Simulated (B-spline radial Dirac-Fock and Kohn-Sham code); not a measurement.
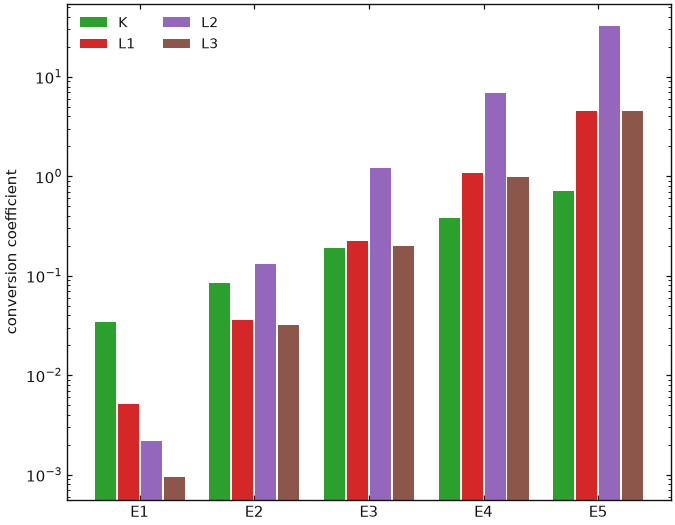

Internal conversion coefficients by shell for electric multipoles at a transition energy of 332 keV (K and L shells). Species: seaborgium (Z = 106). Method: a Dirac–Hartree–Slater potential of the neutral atom, no hole, surface-current nucleus (computed with a radial B-spline solver).

> What are the L1 : L2 : L3 ratios for E2?

1.12 : 4.10 : 1.

> Which of the shells shown converts most for E2?

L2, with α = 0.132 out of 0.284 for those shown.
